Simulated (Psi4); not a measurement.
**CH3BFNO (SMILES NC1(F)BO1): PBE0/6-31G(d) (spherical functions)**

Aim: the energy change on altering one bond length of CH3BFNO at PBE0/6-31G* (spherical functions), from 2 runs. 

The results are computed with Psi4 1.11.

## (1) The system as given

CH3BFNO has 8 atoms, charge 0, and is taken as a singlet. As SMILES, `NC1(F)BO1`. The shape is that of a PBE0-D4/def2-TZVP optimisation. This is one conformer, not always the lowest.

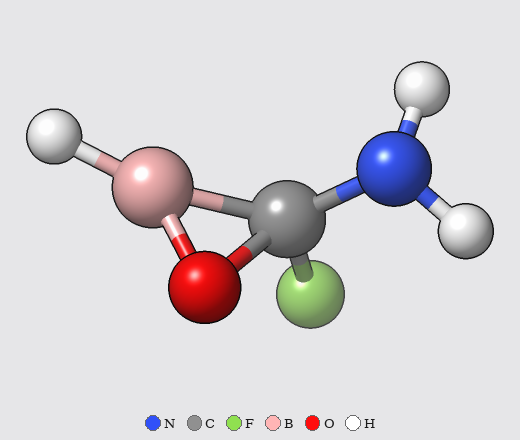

The structure, seen from a chosen angle (nitrogen blue, carbon grey, fluorine green, boron pink, oxygen red, hydrogen white).

## (2) Energy and gradient at PBE0/6-31G(d) (spherical functions)

File ch3bfno.json:

```json
{
  "schema_name": "qcschema_input",
  "schema_version": 1,
  "molecule": {
    "schema_name": "qcschema_molecule",
    "schema_version": 2,
    "symbols": ["N", "C", "F", "B", "O", "H", "H", "H"],
    "geometry": [-0.81447196, 2.17016148, 0.34884344, 0.10223418, -0.11565124, -0.54726469, 0.23073556, -0.25076666, -3.13373283, 0.63797154, -2.47024999, 0.97339793, 2.54527212, -0.89384046, 0.48244708, -2.72026076, 2.21116854, 0.3994881, -0.14229638, 3.66909224, -0.63532592, 0.33485947, -4.42781728, 2.00670017],
    "molecular_charge": 0,
    "molecular_multiplicity": 1,
    "fix_symmetry": "c1"
  },
  "driver": "gradient",
  "model": {
    "method": "pbe0",
    "basis": "6-31G*"
  },
  "keywords": {
    "reference": "rks",
    "puream": true,
    "e_convergence": 1e-09,
    "d_convergence": 1e-08,
    "scf_type": "pk",
    "dft_radial_points": 99,
    "dft_spherical_points": 590,
    "scf_properties": ["MULLIKEN_CHARGES", "MAYER_INDICES", "LOWDIN_CHARGES"]
  }
}
```

Run with:

```
psi4 --qcschema ch3bfno.json -n 1 --memory 2200MB
```

stdout:

```text
Psi4 1.11 release

gradient() will perform analytic gradient computation.

   => Loading Basis Set <=

    Name: 6-31G*
    Role: ORBITAL
    Keyword: BASIS

         ---------------------------------------------------------
                                   SCF
                              RKS Reference
                        1 Threads,   2098 MiB Core
         ---------------------------------------------------------

  ==> Geometry <==

    Molecular point group: c1
    Full point group: C1

    Geometry (in Bohr), charge = 0, multiplicity = 1:

       Center              X                  Y                   Z               Mass
    ------------   -----------------  -----------------  -----------------  -----------------
         N           -1.339505914083     2.380637993171     0.895302369910    14.003074004430
         C           -0.422799774083     0.094825273171    -0.000805760090    12.000000000000
         F           -0.294298394083    -0.040290146829    -2.587273900090    18.998403162730
         B            0.112937585917    -2.259773476829     1.519856859910    11.009305360000
         O            2.020238165917    -0.683363946829     1.028906009910    15.994914619570
         H           -3.245294714083     2.421645053171     0.945947029910     1.007825032230
         H           -0.667330334083     3.879568753171    -0.088866990090     1.007825032230
         H           -0.190174484083    -4.217340766829     2.553159099910     1.007825032230

  Running in c1 symmetry.

  Rotational constants: A =      0.27126  B =      0.19513  C =      0.14289 [cm^-1]
  Rotational constants: A =   8132.06316  B =   5849.82397  C =   4283.67847 [MHz]
  Nuclear repulsion =  167.411286307521351

  Charge       = 0
  Multiplicity = 1
  Electrons    = 38
  Nalpha       = 19
  Nbeta        = 19

  ==> Algorithm <==

  SCF Algorithm Type is PK.
  DIIS enabled.
  MOM disabled.
  Fractional occupation disabled.
  Guess Type is SAD.
  Energy threshold   = 1.00e-09
  Density threshold  = 1.00e-08
  Integral threshold = 1.00e-12

  ==> Primary Basis <==

  Basis Set: 6-31G*
    Blend: 6-31G*
    Number of shells: 36
    Number of basis functions: 76
    Number of Cartesian functions: 81
    Spherical Harmonics?: true
    Max angular momentum: 2

  ==> DFT Potential <==

   => LibXC <=

    Version 7.1.2

   => Composite Functional: PBE0 <=

    PBE0 Hyb-GGA Exchange-Correlation Functional

    Deriv               =              1
    GGA                 =           TRUE
    Meta                =          FALSE

    Exchange Hybrid     =           TRUE
    MP2 Hybrid          =          FALSE

   => Exchange Functionals <=

    0.7500   Perdew, Burke & Ernzerhof

   => Exact (HF) Exchange <=

    0.2500               HF

   => Correlation Functionals <=

    1.0000   Perdew, Burke & Ernzerhof

   => LibXC Density Thresholds  <==

    XC_HYB_GGA_XC_PBEH:  1.00E-15

   => Molecular Quadrature <=

    Radial Scheme          =       TREUTLER
    Pruning Scheme         =           NONE
    Nuclear Scheme         =       TREUTLER

    Blocking Scheme        =         OCTREE
    BS radius alpha        =              1
    Pruning alpha          =              1
    Radial Points          =             99
    Spherical Points       =            590
    Total Points           =         441494
    Total Blocks           =           3174
    Max Points             =            256
    Max Functions          =             75
    Weights Tolerance      =       1.00E-15

  ==> Integral Setup <==

  Using in-core PK algorithm.
   Calculation information:
      Number of atoms:                   8
      Number of AO shells:              36
      Number of primitives:             87
      Number of atomic orbitals:        81
      Number of basis functions:        76

      Integral cutoff                 1.00e-12
      Number of threads:                 1

  Performing in-core PK
  Using 8564402 doubles for integral storage.
  We computed 215153 shell quartets total.
  Whereas there are 222111 unique shell quartets.

  ==> DiskJK: Disk-Based J/K Matrices <==

    J tasked:                  Yes
    K tasked:                  Yes
    wK tasked:                  No
    Memory [MiB]:              724
    Schwarz Cutoff:          1E-12

  Cached 100.0% of DFT collocation blocks in 0.829 [GiB].

  Minimum eigenvalue in the overlap matrix is 3.9194863823E-03.
  Reciprocal condition number of the overlap matrix is 8.1032952932E-04.
    Using symmetric orthogonalization.

  ==> Pre-Iterations <==

  SCF Guess: Superposition of Atomic Densities via on-the-fly atomic UHF (no occupation information).

   -------------------------
    Irrep   Nso     Nmo
   -------------------------
     A         76      76
   -------------------------
    Total      76      76
   -------------------------

  ==> Iterations <==

                        Total Energy        Delta E     RMS |[F,P]|

   @RKS iter SAD:  -293.84157734053656   -2.93842e+02   0.00000e+00
   @RKS iter   1:  -294.05270101343780   -2.11124e-01   8.82319e-03 ADIIS/DIIS
   @RKS iter   2:  -293.90671917632926    1.45982e-01   1.18504e-02 ADIIS/DIIS
   @RKS iter   3:  -294.22578297362315   -3.19064e-01   2.48479e-03 ADIIS/DIIS
   @RKS iter   4:  -294.23923782476271   -1.34549e-02   5.58069e-04 ADIIS/DIIS
   @RKS iter   5:  -294.23991195100388   -6.74126e-04   1.39916e-04 ADIIS/DIIS
   @RKS iter   6:  -294.23996307033337   -5.11193e-05   3.01375e-05 DIIS
   @RKS iter   7:  -294.23996451604035   -1.44571e-06   1.37410e-05 DIIS
   @RKS iter   8:  -294.23996490506005   -3.89020e-07   9.83575e-07 DIIS
   @RKS iter   9:  -294.23996490731918   -2.25913e-09   6.13207e-07 DIIS
   @RKS iter  10:  -294.23996490830507   -9.85892e-10   1.44999e-07 DIIS
   @RKS iter  11:  -294.23996490836430   -5.92308e-11   2.58101e-08 DIIS
   @RKS iter  12:  -294.23996490836618   -1.87583e-12   2.22090e-09 DIIS
  Energy and wave function converged.

  ==> Post-Iterations <==

   Electrons on quadrature grid:
      Ntotal   =   38.0000004870 ; deviation = 4.870e-07

    Orbital Energies [Eh]
    ---------------------

    Doubly Occupied:

       1A    -24.767645     2A    -19.260370     3A    -14.397287
       4A    -10.368741     5A     -6.819081     6A     -1.238589
       7A     -1.101851     8A     -0.933456     9A     -0.655367
      10A     -0.570694    11A     -0.549984    12A     -0.524263
      13A     -0.498745    14A     -0.442345    15A     -0.427988
      16A     -0.393792    17A     -0.375811    18A     -0.293162
      19A     -0.285503

    Virtual:

      20A     -0.008555    21A      0.095168    22A      0.110244
      23A      0.146185    24A      0.164696    25A      0.183757
      26A      0.226480    27A      0.303377    28A      0.360862
      29A      0.442358    30A      0.466377    31A      0.504755
      32A      0.566476    33A      0.598569    34A      0.643267
      35A      0.679542    36A      0.721848    37A      0.784415
      38A      0.882914    39A      0.887292    40A      0.909361
      41A      0.920670    42A      0.960673    43A      1.029480
      44A      1.072538    45A      1.161955    46A      1.214518
      47A      1.264529    48A      1.319255    49A      1.358368
      50A      1.395654    51A      1.406609    52A      1.449464
      53A      1.524711    54A      1.581820    55A      1.689686
      56A      1.753622    57A      1.805028    58A      1.824017
      59A      1.842172    60A      1.935565    61A      1.964380
      62A      2.018401    63A      2.081230    64A      2.120470
      65A      2.157496    66A      2.267066    67A      2.305426
      68A      2.355173    69A      2.391627    70A      2.453127
      71A      2.665647    72A      2.740481    73A      2.859804
      74A      2.898887    75A      2.927749    76A      3.071117

    Final Occupation by Irrep:
              A
    DOCC [    19 ]
    NA   [    19 ]
    NB   [    19 ]

  @RKS Final Energy:  -294.23996490836618

   => Energetics <=

    Nuclear Repulsion Energy =            167.4112863075213511
    One-Electron Energy =                -735.8328769733199124
    Two-Electron Energy =                 301.7373792667829093
    DFT Exchange-Correlation Energy =     -27.5557535093505130
    Empirical Dispersion Energy =           0.0000000000000000
    VV10 Nonlocal Energy =                  0.0000000000000000
    Total Energy =                       -294.2399649083661757

Computation Completed

Properties will be evaluated at   0.000000,   0.000000,   0.000000 [a0]

Properties computed using the SCF density matrix

 Multipole Moments:

 ------------------------------------------------------------------------------------
     Multipole            Electronic (a.u.)      Nuclear  (a.u.)        Total (a.u.)
 ------------------------------------------------------------------------------------

 L = 1.  Multiply by 2.5417464519 to convert [e a0] to [Debye]
 Dipole X            :          1.1900733           -1.9382319           -0.7481585
 Dipole Y            :         -1.9934598            2.1889004            0.1954406
 Dipole Z            :         -2.1104128            2.2175884            0.1071756
 Magnitude           :                                                    0.7806567

 ------------------------------------------------------------------------------------
  Mulliken Charges: (a.u.)
   Center  Symbol    Alpha    Beta     Spin     Total
       1     N     3.89262  3.89262  0.00000 -0.78523
       2     C     2.74375  2.74375  0.00000  0.51250
       3     F     4.66793  4.66793  0.00000 -0.33586
       4     B     2.37648  2.37648  0.00000  0.24703
       5     O     4.18223  4.18223  0.00000 -0.36446
       6     H     0.32348  0.32348  0.00000  0.35303
       7     H     0.32803  0.32803  0.00000  0.34395
       8     H     0.48548  0.48548  0.00000  0.02903

   Total alpha = 19.00000, Total beta = 19.00000, Total charge = -0.00000

  Lowdin Charges: (a.u.)
   Center  Symbol    Alpha    Beta     Spin     Total
       1     N     3.71476  3.71476  0.00000 -0.42952
       2     C     2.92176  2.92176  0.00000  0.15647
       3     F     4.57362  4.57362  0.00000 -0.14724
       4     B     2.54828  2.54828  0.00000 -0.09656
       5     O     4.02420  4.02420  0.00000 -0.04840
       6     H     0.37105  0.37105  0.00000  0.25790
       7     H     0.37523  0.37523  0.00000  0.24954
       8     H     0.47110  0.47110  0.00000  0.05781

  Total alpha = 19.00000, Total beta = 19.00000, Total charge = -0.00000

  Mayer Bond Indices:

  Irrep: 1 Size: 8 x 8

                 1                   2                   3                   4                   5

    1     0.00000000000000     1.11452049155328     0.00322820905834    -0.00367506498905     0.00905040413161
    2     1.11452049155328     0.00000000000000     0.92258392298999     0.96830047841245     0.79317209990203
    3     0.00322820905834     0.92258392298999     0.00000000000000     0.03247556843794     0.02517711553095
    4    -0.00367506498905     0.96830047841245     0.03247556843794     0.00000000000000     1.34869922948275
    5     0.00905040413161     0.79317209990203     0.02517711553095     1.34869922948275     0.00000000000000
    6     0.83278574170299    -0.00540357130088     0.00106883732108     0.00203332725003     0.01154981844138
    7     0.82694844168331    -0.00225622141399     0.01034145715435     0.01643493346997     0.00436295462740
    8     0.00053062085441     0.01439517110377     0.00179593265811     0.95381606905261     0.00213956420827

                 6                   7                   8

    1     0.83278574170299     0.82694844168331     0.00053062085441
    2    -0.00540357130088    -0.00225622141399     0.01439517110377
    3     0.00106883732108     0.01034145715435     0.00179593265811
    4     0.00203332725003     0.01643493346997     0.95381606905261
    5     0.01154981844138     0.00436295462740     0.00213956420827
    6     0.00000000000000    -0.00666719479501     0.00052204476994
    7    -0.00666719479501     0.00000000000000     0.00043480829715
    8     0.00052204476994     0.00043480829715     0.00000000000000

  Atomic Valences:

 #  #
 Irrep: 1
      1:    2.783388843994879
      2:    3.805312371246644
      3:    0.996671043150752
      4:    3.318084541116689
      5:    2.194151186324375
      6:    0.835889003389529
      7:    0.849599179023178
      8:    0.973634210944260

	total time  =          9 seconds =       0.15 minutes

         ------------------------------------------------------------
                                   SCF GRAD
         ------------------------------------------------------------

  ==> Geometry <==

    Molecular point group: c1
    Full point group: C1

    Geometry (in Bohr), charge = 0, multiplicity = 1:

       Center              X                  Y                   Z               Mass
    ------------   -----------------  -----------------  -----------------  -----------------
         N           -1.339505914083     2.380637993171     0.895302369910    14.003074004430
         C           -0.422799774083     0.094825273171    -0.000805760090    12.000000000000
         F           -0.294298394083    -0.040290146829    -2.587273900090    18.998403162730
         B            0.112937585917    -2.259773476829     1.519856859910    11.009305360000
         O            2.020238165917    -0.683363946829     1.028906009910    15.994914619570
         H           -3.245294714083     2.421645053171     0.945947029910     1.007825032230
         H           -0.667330334083     3.879568753171    -0.088866990090     1.007825032230
         H           -0.190174484083    -4.217340766829     2.553159099910     1.007825032230

  Nuclear repulsion =  167.411286307521351

  ==> Basis Set <==

  Basis Set: 6-31G*
    Blend: 6-31G*
    Number of shells: 36
    Number of basis functions: 76
    Number of Cartesian functions: 81
    Spherical Harmonics?: true
    Max angular momentum: 2

  ==> DirectJKGrad: Integral-Direct SCF Gradients <==

    Gradient:                    1
    J tasked:                  Yes
    K tasked:                  Yes
    wK tasked:                  No
    Integrals threads:           1
    Schwarz Cutoff:          1E-12

  ==> DFT Potential <==

   => LibXC <=

    Version 7.1.2

   => Composite Functional: PBE0 <=

    PBE0 Hyb-GGA Exchange-Correlation Functional

    Deriv               =              1
    GGA                 =           TRUE
    Meta                =          FALSE

    Exchange Hybrid     =           TRUE
    MP2 Hybrid          =          FALSE

   => Exchange Functionals <=

    0.7500   Perdew, Burke & Ernzerhof

   => Exact (HF) Exchange <=

    0.2500               HF

   => Correlation Functionals <=

    1.0000   Perdew, Burke & Ernzerhof

   => LibXC Density Thresholds  <==

    XC_HYB_GGA_XC_PBEH:  1.00E-15

   => Molecular Quadrature <=

    Radial Scheme          =       TREUTLER
    Pruning Scheme         =           NONE
    Nuclear Scheme         =       TREUTLER

    Blocking Scheme        =         OCTREE
    BS radius alpha        =              1
    Pruning alpha          =              1
    Radial Points          =             99
    Spherical Points       =            590
    Total Points           =         441494
    Total Blocks           =           3174
    Max Points             =            256
    Max Functions          =             75
    Weights Tolerance      =       1.00E-15

  -Total Gradient:
     Atom            X                  Y                   Z
    ------   -----------------  -----------------  -----------------
       1       -0.001250542499    -0.000707579011    -0.005413307187
       2        0.001306835412     0.001064556207     0.004139014512
       3        0.000108852476     0.000258109192     0.001011654532
       4        0.002797708829     0.001448579570    -0.000595930495
       5       -0.005264852649    -0.001642494432    -0.000939504215
       6        0.002614144859    -0.000549981627     0.000681628926
       7       -0.000291716729    -0.001483988032     0.002042695766
       8       -0.000029313840     0.001616692972    -0.000932214850

	total time  =          3 seconds =       0.05 minutes

    Psi4 run time: 0:00:12.09
```

The result, in JSON:

```text
{
 "driver": "gradient",
 "model": {
  "method": "pbe0",
  "basis": "6-31G*"
 },
 "success": true,
 "return_result": [-0.001250542499173224, -0.0007075790112927027, -0.005413307186819594, 0.0013068354116289593, 0.0010645562065287498, 0.004139014511765484, 0.0001088524755506904, 0.0002581091920272529, 0.0010116545316367076, 0.002797708828519846, 0.0014485795698480353, -0.0005959304952362909, -0.005264852648509677, -0.0016424944321290491, -0.0009395042147982103, 0.0026141448587518046, -0.0005499816274327409, 0.0006816289256701379, -0.0002917167290976269, -0.0014839880324579446, 0.002042695765797728, -2.9313840496519167e-05, 0.0016166929722755963, -0.0009322148499798927],
 "properties": {
  "calcinfo_nbasis": 76,
  "calcinfo_nmo": 76,
  "calcinfo_nalpha": 19,
  "calcinfo_nbeta": 19,
  "calcinfo_natom": 8,
  "nuclear_repulsion_energy": 167.41128630752135,
  "return_energy": -294.2399649083662,
  "return_gradient": [-0.001250542499173224, -0.0007075790112927027, -0.005413307186819594, 0.0013068354116289593, 0.0010645562065287498, 0.004139014511765484, 0.0001088524755506904, 0.0002581091920272529, 0.0010116545316367076, 0.002797708828519846, 0.0014485795698480353, -0.0005959304952362909, -0.005264852648509677, -0.0016424944321290491, -0.0009395042147982103, 0.0026141448587518046, -0.0005499816274327409, 0.0006816289256701379, -0.0002917167290976269, -0.0014839880324579446, 0.002042695765797728, -2.9313840496519167e-05, 0.0016166929722755963, -0.0009322148499798927],
  "scf_one_electron_energy": -735.8328769733199,
  "scf_two_electron_energy": 301.7373792667829,
  "scf_xc_energy": -27.555753509350513,
  "scf_dipole_moment": [-0.7481585283737491, 0.1954405695228063, 0.107175623170916],
  "scf_total_energy": -294.2399649083662,
  "scf_total_gradient": [-0.001250542499173224, -0.0007075790112927027, -0.005413307186819594, 0.0013068354116289593, 0.0010645562065287498, 0.004139014511765484, 0.0001088524755506904, 0.0002581091920272529, 0.0010116545316367076, 0.002797708828519846, 0.0014485795698480353, -0.0005959304952362909, -0.005264852648509677, -0.0016424944321290491, -0.0009395042147982103, 0.0026141448587518046, -0.0005499816274327409, 0.0006816289256701379, -0.0002917167290976269, -0.0014839880324579446, 0.002042695765797728, -2.9313840496519167e-05, 0.0016166929722755963, -0.0009322148499798927],
  "scf_iterations": 12
 }
}
```

It took 13 s on 1 thread of Intel Xeon 6975P-C (Granite Rapids), shared host; peak memory 1.2 GiB.

(Part 1 of 2 ends here.)
